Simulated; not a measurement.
# Geometry relaxation of CuSn$_{2}$

- system: CuSn$_{2}$ (I4/mmm, 3 atoms in the cell)
- method: DFT PBEsol, scalar-relativistic, plane waves, PAW, no spin polarisation

Figures and captions count atoms from 1; the log counts them from 0 in places.

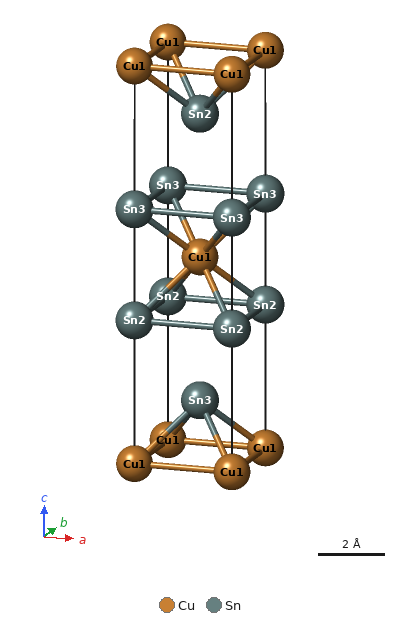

Figure 1. The input geometry (ball-and-stick view of the cell 2 times as large as that of the calculation, set on its symmetry axes, seen slightly off an axis; atoms are numbered from 1 in the order of the input). An atom can appear more than once, as a periodic image. Near neighbours in the periodic cell (some may lie outside the picture): Cu has 4 Cu at 3.16 Å and 8 Sn at 2.84 Å; Sn has 4 Cu at 2.84 Å and 4 Sn at 3.16 Å.

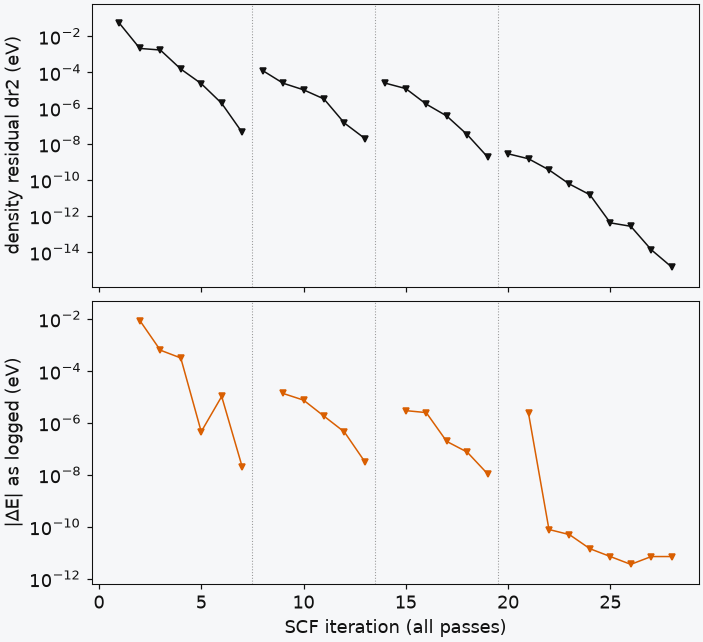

Figure 2. Convergence of the self-consistent field: density residual dr2 and size of the energy change against the SCF iteration. The dotted lines part the SCF passes of the relaxation: geometry steps, rejected trials and re-solves on a re-selected basis. The passes take 7, 6, 6 and 9 iterations.

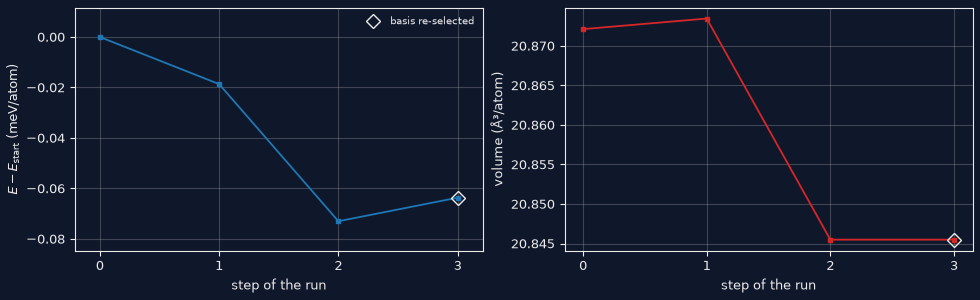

Figure 3. Progress of the relaxation, step by step (the first geometry is step 0 here and step 1 in the log). Over 2 geometry steps the energy falls by 0.1 meV per atom. Largest force component: 0.031 eV/Å at the start, under 0.0001 eV/Å at the end. The pressure goes from −0.17 to 0.01 GPa. The largest moves relative to the cell, 0.005 Å, are those of Sn2 and Sn3. Cu stays in place. The volume changes by −0.1 %, with a = b 3.157 → 3.155 Å (0.0 %), c 12.569 → 12.561 Å (−0.1 %). Among the contacts that change: Cu1–Sn2 2.840 → 2.835 Å. The space group stays I4/mmm (No. 139). A last SCF at the same geometry on a re-selected plane-wave basis shifts the energy by +0.0 meV per atom. (Atoms are counted from 1 in the order of the input.)

The input that produced these results follows, with the program's output.

**Input**
```yaml
crystal:
  lattice:
    - [-1.5782680009, 1.5782680009, 6.2844353375]
    - [1.5782680009, -1.5782680009, 6.2844353375]
    - [1.5782680009, 1.5782680009, -6.2844353375]
  atoms:
    - { symbol: Cu, position: [0.0, 0.0, 0.0] }
    - { symbol: Sn, position: [0.3603348329, 0.3603348329, 0.0] }
    - { symbol: Sn, position: [0.6396651671, 0.6396651671, 0.0] }
basis:
  ecutwfc: 420
kpoints:
  mp_grid: { grid: [18, 18, 18] }
hamiltonian:
  xc: pbesol
scf:
  occupations: { method: gaussian, width: 0.1 }
output:
  forces: true
  stress: true
  eigenvalues: true
relax:
  adjacent_minimum: "off"
  f_tol: 0.005
  max_steps: 80
  cell: { stress_tol: 0.05 }
```

Run as:
```bash
dft run input.yaml --threads 2 --pin off --max-ram 6144MiB --backend cpu --events-out ev --progress --plain --runs-dir out
```

**Output**
```
basis.fft_grid_basis auto: the FFT boxes are laid along the combinations [[1, 0, 1], [0, 1, 1], [0, 0, 1]] of the cell's own vectors, 3.157, 3.157 and 6.669 Å long. The dense box has 24×24×45 points. Along the cell's own vectors, as sized, it would have 45×45×45, 3.52 times as many. Of the 16 symmetry operations that the crystal satisfies within crystal.symmetry.tolerance (time reversal apart; of a slab, those that keep its plane) the dense box along the cell's own vectors carries 16, and the one as laid loses 12 of those. basis.fft_grid_basis: typed keeps the cell's own vectors: state it where this run's energies or levels are differenced outside the engine with another run's, or held beside a run that keeps those vectors.
Engine: dft, x86_64-unknown-linux-gnu
Pseudopotentials: kind: paw
Pseudopotential: Cu, paw, valence charge 19, recommended cutoff 420 eV (normal), Cu.paw
Pseudopotential: Sn, paw, valence charge 14, recommended cutoff 420 eV (normal), Sn.paw
Functional definition: PBEsol
  exchange = pbesol_x
  correlation = pbesol_c
Crystal: 3 atoms, lattice volume = 62.616 Å³
Basis set: ecut = 420 eV, 1241 PW (Γ), FFT grids on a1+a3, a2+a3, a3, exchange–correlation on 48×48×90 points (8 copies of the dense FFT grid, shifted against one another)
Bands: 29, of which v1, the nominal top of the filled ones, is band 24 counted from 1 (23 counted from 0)
Symmetry: 16 space group operations
Space group: I4/mmm (ITA 139), of the structure as read, at distance tolerance 4.0e-5 Å
k-points: 480 of 5832
Non-local potential: Cu, projectors of the file, l = 0: 3, l = 1: 2, l = 2: 3, l = 3: 1
Non-local potential: Sn, projectors of the file, l = 0: 2, l = 1: 2, l = 2: 2, l = 3: 2
PAW form: soft (Blöchl's): semilocal exchange-correlation on the pseudo side does not see the compensation charge
PAW frozen core: Cu, regenerated for the run's functional, and the local potential with it (the file was generated under x = pbe(κ = 0.804, μ = 0.2195149727645171), c = pbe(β = 0.06672455060314922))
PAW frozen core: Sn, regenerated for the run's functional, and the local potential with it (the file was generated under x = pbe(κ = 0.804, μ = 0.2195149727645171), c = pbe(β = 0.06672455060314922))
PAW one-centre angular grid: Cu, 590 points (default); XC on 64 Gauss nodes
PAW one-centre angular grid: Sn, 590 points (default); XC on 64 Gauss nodes
Initial density: superposition of atomic densities (neutral atoms: chi_scale 0, normalization atom), corrected by the library's trained network
Initial wavefunctions: pseudopotential atomic-orbital guess
Functional: x = pbesol(κ = 0.804, μ = 0.12345679012345678), c = pbesol(β = 0.046)
SCF iter   1: F=—  HF=-18488.102302 eV  |F-HF|=—  |Δ(HF+E_count)|=         —  Δρ=1.11e-2  dr2=5.42e-2  ethr=1.77e-3  ⟨swp⟩=6.2  Hψ=59022  notcnv=0
preconditioner: auto → Kerker (q_TF=auto, 2.601 Å⁻¹)  [metal: Δε(μ)=0.004 eV  Ē_g=16.945 eV  σ=0.100 eV  W_gap=0.02  n_scr=20 (ndim 8)  ℏωp=29.3 eV  f_vac=0.000  D(μ)=1.22/eV (n_scr^D=2)]
SCF iter   2: F=—  HF=-18488.093504 eV  |F-HF|=—  |Δ(HF+E_count)|=   8.80e-3  Δρ=1.50e-3  dr2=2.15e-3  ethr=1.15e-4  ⟨swp⟩=2.0  Hψ=22789  notcnv=0  defer=142
SCF iter   3: F=—  HF=-18488.092865 eV  |F-HF|=—  |Δ(HF+E_count)|=   6.39e-4  Δρ=1.35e-3  dr2=1.76e-3  ethr=4.57e-6  ⟨swp⟩=2.6  Hψ=22279  notcnv=0  defer=142
SCF iter   4: F=—  HF=-18488.092545 eV  |F-HF|=—  |Δ(HF+E_count)|=   3.20e-4  Δρ=2.21e-4  dr2=1.54e-4  ethr=3.75e-6  ⟨swp⟩=1.3  Hψ=13709  notcnv=0  defer=142
SCF iter   5: F=—  HF=-18488.092546 eV  |F-HF|=—  |Δ(HF+E_count)|=   4.66e-7  Δρ=8.29e-5  dr2=2.37e-5  ethr=3.28e-7  ⟨swp⟩=2.0  Hψ=16334  notcnv=0  defer=142
SCF iter   6: F=—  HF=-18488.092535 eV  |F-HF|=—  |Δ(HF+E_count)|=   1.06e-5  Δρ=2.96e-5  dr2=1.89e-6  ethr=5.04e-8  ⟨swp⟩=2.0  Hψ=15316  notcnv=0  defer=142
SCF iter   7: F=-18488.092535 eV  HF=-18488.092535 eV  |F-HF|=8.55e-9  |Δ(HF+E_count)|=   2.10e-8  Δρ=9.48e-6  dr2=4.55e-8  ethr=2.13e-10  ⟨swp⟩=7.7  Hψ=75439  notcnv=0
SCF 1 converged in 7 iterations: F = -18488.092535 eV  dr2 = 4.55e-8
  greatest PAW one-centre occupation: 1.000 electrons in one spin orbital (limit 2), on the Cu atom at site 0 (counted from 0), in its partial waves of l = 0
relax step   1: F+E_penalty+E_count = -18488.09253526 eV  Δ(F+E_penalty+E_count) = +0.000e0 eV  max|allowed force component| = 3.140e-2 eV/Å  Δτ_max = 0.0000 Å  P = -0.165 GPa  Ω = 62.616 Å³  (7 SCF iters, dr2 threshold 1.00e-7 eV, accepted)
Crystal: 3 atoms, lattice volume = 62.620 Å³
Initial density: handed on by an earlier stage of this run
Initial wavefunctions: those handed on with the density
iter 1 solved again at ethr=2.63e-7 eV; its pass at ethr=3.10e-3 eV (dr2=1.23e-4 eV) is discarded
SCF iter   1: F=—  HF=-18488.092615 eV  |F-HF|=—  |Δ(HF+E_count)|=         —  Δρ=6.15e-4  dr2=1.27e-4  ethr=2.63e-7  ⟨swp⟩=2.6  Hψ=62351  notcnv=0
preconditioner: auto → Kerker (q_TF=auto, 2.601 Å⁻¹)  [metal: Δε(μ)=0.006 eV  Ē_g=17.023 eV  σ=0.100 eV  W_gap=0.03  n_scr=20 (ndim 8)  ℏωp=29.3 eV  f_vac=0.000  D(μ)=1.22/eV (n_scr^D=2)]
SCF iter   2: F=—  HF=-18488.092601 eV  |F-HF|=—  |Δ(HF+E_count)|=   1.38e-5  Δρ=2.29e-4  dr2=2.50e-5  ethr=2.63e-7  ⟨swp⟩=2.0  Hψ=16311  notcnv=0
SCF iter   3: F=—  HF=-18488.092594 eV  |F-HF|=—  |Δ(HF+E_count)|=   7.65e-6  Δρ=1.33e-4  dr2=1.07e-5  ethr=5.31e-8  ⟨swp⟩=1.0  Hψ=13927  notcnv=0
SCF iter   4: F=—  HF=-18488.092592 eV  |F-HF|=—  |Δ(HF+E_count)|=   1.85e-6  Δρ=4.99e-5  dr2=3.32e-6  ethr=2.27e-8  ⟨swp⟩=2.0  Hψ=16326  notcnv=0
SCF iter   5: F=—  HF=-18488.092591 eV  |F-HF|=—  |Δ(HF+E_count)|=   4.53e-7  Δρ=1.02e-5  dr2=1.51e-7  ethr=7.05e-9  ⟨swp⟩=1.7  Hψ=14696  notcnv=0
SCF iter   6: F=-18488.092591 eV  HF=-18488.092591 eV  |F-HF|=1.89e-8  |Δ(HF+E_count)|=   3.23e-8  Δρ=3.49e-6  dr2=2.08e-8  ethr=2.33e-10  ⟨swp⟩=4.6  Hψ=43790  notcnv=0
SCF 2 converged in 6 iterations: F = -18488.092591 eV  dr2 = 2.08e-8
relax step   2: F+E_penalty+E_count = -18488.09259129 eV  Δ(F+E_penalty+E_count) = -5.603e-5 eV  max|allowed force component| = 2.566e-2 eV/Å  Δτ_max = 0.0105 Å  P = +0.023 GPa  Ω = 62.620 Å³  energy of the carried Pulay correction = -1.350e-6 eV  (6 SCF iters, dr2 threshold 1.10e-7 eV, accepted)
Crystal: 3 atoms, lattice volume = 62.536 Å³
iter 1 solved again at ethr=5.81e-8 eV; its pass at ethr=3.10e-3 eV (dr2=2.73e-5 eV) is discarded
SCF iter   1: F=—  HF=-18488.092760 eV  |F-HF|=—  |Δ(HF+E_count)|=         —  Δρ=2.14e-4  dr2=2.51e-5  ethr=5.81e-8  ⟨swp⟩=3.0  Hψ=70323  notcnv=0
preconditioner: auto → Kerker (q_TF=auto, 2.601 Å⁻¹)  [metal: Δε(μ)=0.009 eV  Ē_g=17.022 eV  σ=0.100 eV  W_gap=0.05  n_scr=20 (ndim 8)  ℏωp=29.3 eV  f_vac=0.000  D(μ)=1.22/eV (n_scr^D=2)]
SCF iter   2: F=—  HF=-18488.092757 eV  |F-HF|=—  |Δ(HF+E_count)|=   3.01e-6  Δρ=1.32e-4  dr2=1.25e-5  ethr=5.33e-8  ⟨swp⟩=1.0  Hψ=13920  notcnv=0
SCF iter   3: F=—  HF=-18488.092755 eV  |F-HF|=—  |Δ(HF+E_count)|=   2.53e-6  Δρ=3.53e-5  dr2=1.71e-6  ethr=2.66e-8  ⟨swp⟩=1.4  Hψ=14323  notcnv=0
SCF iter   4: F=—  HF=-18488.092755 eV  |F-HF|=—  |Δ(HF+E_count)|=   1.97e-7  Δρ=2.01e-5  dr2=3.74e-7  ethr=3.63e-9  ⟨swp⟩=2.0  Hψ=16645  notcnv=0
iter 5 did not close the SCF: its close was put off for the readings that it lacked (scf_convergence_deferred on its scf_iter line)
SCF iter   5: F=-18488.092754 eV  HF=-18488.092754 eV  |F-HF|=3.59e-8  |Δ(HF+E_count)|=   7.65e-8  Δρ=6.04e-6  dr2=3.45e-8  ethr=7.97e-10  ⟨swp⟩=2.0  Hψ=17415  notcnv=0
SCF iter   6: F=-18488.092754 eV  HF=-18488.092754 eV  |F-HF|=1.10e-9  |Δ(HF+E_count)|=   1.11e-8  Δρ=1.34e-6  dr2=1.95e-9  ethr=7.34e-11  ⟨swp⟩=2.8  Hψ=51116  notcnv=0
SCF 3 converged in 6 iterations: F = -18488.092754 eV  dr2 = 1.95e-9
relax step   3: F+E_penalty+E_count = -18488.09275446 eV  Δ(F+E_penalty+E_count) = -1.632e-4 eV  max|allowed force component| = 5.590e-5 eV/Å  Δτ_max = 0.0057 Å  P = +0.013 GPa  Ω = 62.536 Å³  energy of the carried Pulay correction = +2.705e-5 eV  (6 SCF iters, dr2 threshold 4.12e-8 eV, accepted)
Initial wavefunctions: pseudopotential atomic-orbital guess (no wavefunctions were taken with the density)
iter 1 solved again at ethr=3.91e-8 eV; its pass at ethr=3.10e-3 eV (dr2=1.84e-5 eV) is discarded
SCF iter   1: F=—  HF=-18488.092724 eV  |F-HF|=—  |Δ(HF+E_count)|=         —  Δρ=2.41e-6  dr2=2.93e-9  ethr=3.91e-8  ⟨swp⟩=4.0  Hψ=98962  notcnv=0
preconditioner: auto → Kerker (q_TF=auto, 2.601 Å⁻¹)  [metal: Δε(μ)=0.009 eV  Ē_g=17.023 eV  σ=0.100 eV  W_gap=0.05  n_scr=20 (ndim 8)  ℏωp=29.3 eV  f_vac=0.000  D(μ)=1.22/eV (n_scr^D=2)]
SCF iter   2: F=—  HF=-18488.092726 eV  |F-HF|=—  |Δ(HF+E_count)|=   2.37e-6  Δρ=1.67e-6  dr2=1.55e-9  ethr=6.24e-12  ⟨swp⟩=3.0  Hψ=31010  notcnv=0
SCF iter   3: F=—  HF=-18488.092726 eV  |F-HF|=—  |Δ(HF+E_count)|=  8.00e-11  Δρ=6.54e-7  dr2=3.73e-10  ethr=3.31e-12  ⟨swp⟩=2.1  Hψ=16153  notcnv=0
SCF iter   4: F=—  HF=-18488.092726 eV  |F-HF|=—  |Δ(HF+E_count)|=  5.09e-11  Δρ=1.56e-7  dr2=6.07e-11  ethr=1.00e-12  ⟨swp⟩=2.0  Hψ=17092  notcnv=0
iter 5 did not close the SCF: its close was put off for the readings that it lacked (scf_convergence_deferred on its scf_iter line)
SCF iter   5: F=-18488.092726 eV  HF=-18488.092726 eV  |F-HF|=0.00e0  |Δ(HF+E_count)|=  1.46e-11  Δρ=9.85e-8  dr2=1.54e-11  ethr=1.00e-12  ⟨swp⟩=1.0  Hψ=13920  notcnv=0
iter 6 did not close the SCF: its close was put off for the readings that it lacked (scf_convergence_deferred on its scf_iter line)
SCF iter   6: F=-18488.092726 eV  HF=-18488.092726 eV  |F-HF|=3.64e-12  |Δ(HF+E_count)|=  7.28e-12  Δρ=2.15e-8  dr2=4.19e-13  ethr=1.00e-12  ⟨swp⟩=1.0  Hψ=13920  notcnv=0
iter 7 did not close the SCF: its close was put off for the readings that it lacked (scf_convergence_deferred on its scf_iter line)
SCF iter   7: F=-18488.092726 eV  HF=-18488.092726 eV  |F-HF|=3.64e-12  |Δ(HF+E_count)|=  3.64e-12  Δρ=1.36e-8  dr2=2.70e-13  ethr=1.00e-12  ⟨swp⟩=1.0  Hψ=13920  notcnv=0
iter 8 did not close the SCF: its close was put off for the readings that it lacked (scf_convergence_deferred on its scf_iter line)
SCF iter   8: F=-18488.092726 eV  HF=-18488.092726 eV  |F-HF|=1.09e-11  |Δ(HF+E_count)|=  7.28e-12  Δρ=3.77e-9  dr2=1.34e-14  ethr=1.00e-12  ⟨swp⟩=1.0  Hψ=13920  notcnv=0
SCF iter   9: F=-18488.092726 eV  HF=-18488.092726 eV  |F-HF|=3.64e-12  |Δ(HF+E_count)|=  7.28e-12  Δρ=1.13e-9  dr2=1.45e-15  ethr=1.00e-12  ⟨swp⟩=3.0  Hψ=44983  notcnv=0
SCF 4 converged in 9 iterations: F = -18488.092726 eV  dr2 = 1.45e-15
relax step   4: F+E_penalty+E_count = -18488.09272631 eV  Δ(F+E_penalty+E_count) = +2.815e-5 eV  max|allowed force component| = 5.456e-5 eV/Å  Δτ_max = 0.0000 Å  P = +0.013 GPa  Ω = 62.536 Å³  stress off target by 1.61e-2 GPa  SCF on the basis re-selected at this cell (its energy is not comparable with the rows above)  (9 SCF iters)
basis re-selected at this cell: Δ(F+E_penalty+E_count) = +2.815e-5 eV, ΔP = +0.000 GPa vs the last step (what re-selecting the basis moved, of the pressure what is left beyond the Pulay correction that the steps carried, after the strain that the cell walked since its last selection, with what the two solves' SCF thresholds leave and, on support functions, any second-order correction that the steps lacked; it is no measure of the basis error at this ecutwfc). This SCF's stress stands 1.61e-2 GPa from its target on what of the cell is left free (relax.cell.stress_tol is 5.00e-2 GPa) and its largest allowed force component is 5.46e-5 eV/Å (relax.f_tol is 5.00e-3 eV/Å): within both
SCF converged after 9 iterations
Free energy (F): -18488.092726 eV
Harris-Foulkes:  -18488.092726 eV  (|F-HF|=3.64e-12)
Internal energy: -18488.086633 eV  (E = F + TS)
E sigma→0 (E₀):  -18488.089680 eV
Entropy (-TS):   -0.006093 eV (-2.031 meV/atom)
Fermi energy:    12.688763 eV
--- Per-component energies (eV) ---
  E_band       = -553.022366
  E_kinetic    = 675.149236
  E_local      = -7067.957715  (includes V_loc(G=0)·N_el)
  E_nonlocal   = 333.842135
  E_hartree    = 3489.240203
  E_xc         = -848.318644
  E_vxc        = -310.075143  (∫ρ·V_xc dr)
  E_paw        = -9758.296937  (= ΣΔE_a)
  E_vpaw       = -1162.461534  (= ΣTr[D̂ρ^β])
  E_aug_tail   = 0.000246  (compensation charges beyond the density's cutoff)
  E_ewald      = -5312.521039
  E_core_change = 0.775882  (= ΣΔE_core)
  E_smearing   = -0.006093  (= −TS)
  E_closure    = 0.000000  (closes the sum)
  Σ components = -18488.092726   (vs F -18488.092726, Δ=0.00e0)
--- Forces (eV/Å), atoms counted from 1 ---
  atom   1  Cu     0.00000000    -0.00000000     0.00000000
  atom   2  Sn    -0.00000000    -0.00000000     0.00005456
  atom   3  Sn     0.00000000    -0.00000000    -0.00005456
  max |Σ_I F_I| component: 4.34e-19 eV/Å
--- Stress (GPa, compression-positive) ---
        0.016141      -0.000000       0.000000
       -0.000000       0.016141       0.000000
        0.000000       0.000000       0.007597
  P = ⅓ Tr σ = 0.0133 GPa (0.133 kbar)
--- Band table (eV; the first three rows and the last of 480) ---
  k-point 0: bands = ["-100.0313", "-57.5776", "-57.5533", "-57.5533", "-8.8521", "-8.8378", "-8.7188", "-8.6808", "-8.5951", "-8.5951", "-8.5655", "-8.5655", "-8.5522", "-8.5402", "1.2941", "4.2537", "6.6996", "9.0289", "9.4834", "9.4834", "9.5850", "9.7362", "16.2055", "17.1685", "17.1685", "17.7823", "17.7823", "19.7099", "20.7859"]
  k-point 1: bands = ["-100.0313", "-57.5775", "-57.5534", "-57.5534", "-8.8406", "-8.8267", "-8.7143", "-8.6756", "-8.5981", "-8.5958", "-8.5718", "-8.5677", "-8.5560", "-8.5453", "1.3914", "4.3344", "6.8023", "9.0404", "9.4657", "9.4960", "9.5916", "9.7157", "16.0335", "16.5783", "16.6560", "17.1024", "17.4781", "19.9689", "21.6125"]
  k-point 2: bands = ["-100.0312", "-57.5775", "-57.5537", "-57.5537", "-8.8070", "-8.7943", "-8.7016", "-8.6613", "-8.6067", "-8.5977", "-8.5886", "-8.5741", "-8.5680", "-8.5600", "1.6830", "4.5752", "7.1051", "9.0752", "9.4118", "9.5372", "9.6103", "9.6560", "15.3175", "15.5172", "15.6057", "15.9091", "17.3787", "20.2905", "22.9501"]
  k-point 479: bands = ["-100.0313", "-57.5775", "-57.5533", "-57.5533", "-8.8563", "-8.8337", "-8.7329", "-8.6655", "-8.6100", "-8.6100", "-8.5505", "-8.5505", "-8.5503", "-8.5422", "2.1441", "2.3674", "8.8707", "9.0288", "9.4921", "9.4921", "9.7362", "10.6496", "11.7605", "16.2707", "16.2707", "19.6277", "19.6277", "20.4123", "20.4136"]
--- Relaxed structure (3 steps of the walk, 3 accepted, 1 SCFs on fresh bases) ---
  F+E_penalty+E_count = -18488.09272631 eV   max|allowed force component| = 5.456e-5 eV/Å   (the final SCF, on the basis selected at the relaxed cell)
  cell:  # Å, volume = 62.5365 Å³
    - [-1.5777414039334108, 1.5777414039334108, 6.280611112307994]
    - [1.5777414039334108, -1.5777414039334108, 6.280611112307994]
    - [1.5777414039334108, 1.5777414039334108, -6.280611112307994]
  atoms:
    - { symbol: Cu, position: [-1.8801234087019598e-35, -1.5623419824392217e-35, -1.1440131345458575e-35] }
    - { symbol: Sn, position: [0.3607170117189576, 0.3607170117189576, 3.946408530292853e-36] }
    - { symbol: Sn, position: [0.6392829882810426, 0.6392829882810426, 2.1077093296451958e-35] }
```

**Trajectory as extended XYZ (Å, eV, eV/Å), 4 frames, from step=1 to step=4**
```
3
Lattice="-1.5783 1.5783 6.2844 1.5783 -1.5783 6.2844 1.5783 1.5783 -6.2844" Properties=species:S:1:pos:R:3:forces:R:3 step=1 energy=-18488.09253 pressure_GPa=-0.17
Cu    0.0000    0.0000    0.0000    0.0000   0.0000   0.0000
Sn    0.0000    0.0000    4.5290    0.0000   0.0000   0.0314
Sn    0.0000    0.0000    8.0399    0.0000   0.0000  -0.0314
3
Lattice="-1.5781 1.5781 6.2859 1.5781 -1.5781 6.2859 1.5781 1.5781 -6.2859" Properties=species:S:1:pos:R:3:forces:R:3 step=2 energy=-18488.09259 pressure_GPa=0.02
Cu    0.0000    0.0000    0.0000    0.0000   0.0000   0.0000
Sn    0.0000    0.0000    4.5405    0.0000   0.0000  -0.0257
Sn    0.0000    0.0000    8.0312    0.0000   0.0000   0.0257
3
Lattice="-1.5777 1.5777 6.2806 1.5777 -1.5777 6.2806 1.5777 1.5777 -6.2806" Properties=species:S:1:pos:R:3:forces:R:3 step=3 energy=-18488.09275 pressure_GPa=0.01
Cu    0.0000    0.0000    0.0000    0.0000   0.0000   0.0000
Sn    0.0000    0.0000    4.5310    0.0000   0.0000   0.0001
Sn    0.0000    0.0000    8.0302    0.0000   0.0000  -0.0001
3
Lattice="-1.5777 1.5777 6.2806 1.5777 -1.5777 6.2806 1.5777 1.5777 -6.2806" Properties=species:S:1:pos:R:3:forces:R:3 step=4 energy=-18488.09273 pressure_GPa=0.01
Cu    0.0000    0.0000    0.0000    0.0000   0.0000   0.0000
Sn    0.0000    0.0000    4.5310    0.0000   0.0000   0.0001
Sn    0.0000    0.0000    8.0302    0.0000   0.0000  -0.0001
```

**Key numbers**

| quantity | value |
| --- | --- |
| outcome | converged |
| space group (tolerance 0.01 Å) | I4/mmm (139) |
| electrons treated | 47 |
| free energy | −18488.0927 eV |
| Fermi energy | 12.689 eV |
| gap on the k-point mesh | none (metallic) |
| pressure | 0.01 GPa |
| final volume | 62.54 Å³ |
| largest force (length of the vector) at the end | under 0.001 eV/Å |
| final cell | a = 6.665 Å, b = 6.665 Å, c = 6.665 Å, α = 152.61°, β = 152.61°, γ = 39.12° |
| hardware | 2 threads of Oxide Virtual Turin-like (Zen 5), 32 GiB of memory available, shared host |
| wall time | 94 s (CPU time 3 min) |
| peak memory | 0.94 GiB |
